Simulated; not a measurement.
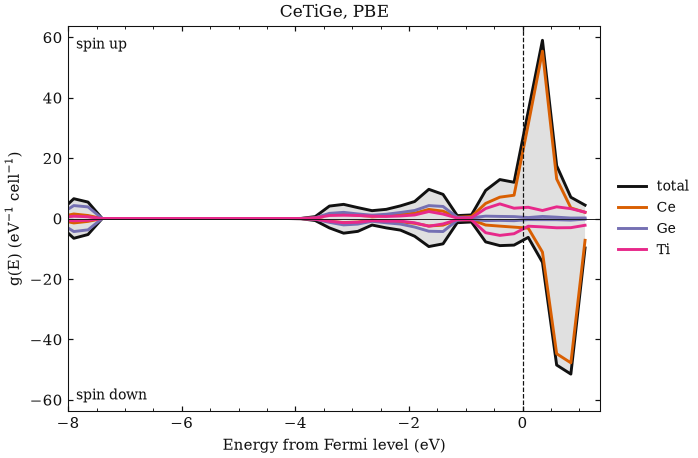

Density of states of CeTiGe, space group P4/nmm, 12 atoms in the cell, a structure borrowed from another compound. Level of theory: DFT with PBE, PAW plane waves, spin-polarised, 3×6×3 k mesh. Energies are counted from the Fermi level. The partial curves are projected on Löwdin-orthogonalised atomic shells. Spin-down states are drawn negative.

It is a metal. The density of states at the Fermi level isn't well fixed here: it changes fast, and within 0.3 eV it runs from 21 to 67 per eV and cell. The two spin channels differ: the cell has a net moment of 2.8 μB, with spin up in the majority. Local moments are larger (5.7 μB in all) and partly cancel.

The run may have settled in a state above the lowest, so this need not be the ground state. The structure was built from a prototype or by substitution, so it need not be a known phase.

Cost: the run behind this (12 atoms in its input) took 3.6 min (wall time) on 2 threads (processor not recorded). The program was a development build.
